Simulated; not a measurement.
# Layer-resolved density of states of 2H-MoTe₂ bilayer, 2H (AA')

The density of states of 2H-MoTe₂ bilayer, 2H (AA'), projected onto the atoms of each layer (PBE-D3(BJ), 48 × 48 k-points in the plane). Symbols along the top name the layers, the dashed line is the valence edge. The brightest or darkest 1 % of values share one colour.

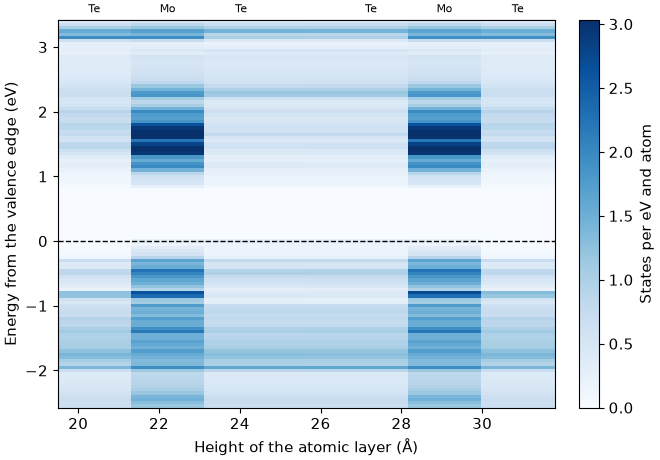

On this mesh of k-points the gap is 0.83 eV, and no layer has states in it. In the top 1 eV of the valence band the Mo layers at 22.2 and 29.1 Å have the most states per atom (1.23 per eV), in the lowest 1 eV of the conduction band the Mo layers at 22.2 and 29.1 Å (2.04). Spin–orbit coupling is left out.

Values given without a source come from calculations.

Run time: 6.7 min on 4 threads of Arm Neoverse V1, shared host (SCF, bands and DOS, PBE-D3(BJ), Te2Mo, 6 atoms, k-mesh 48×48×1, cutoff 420 eV).
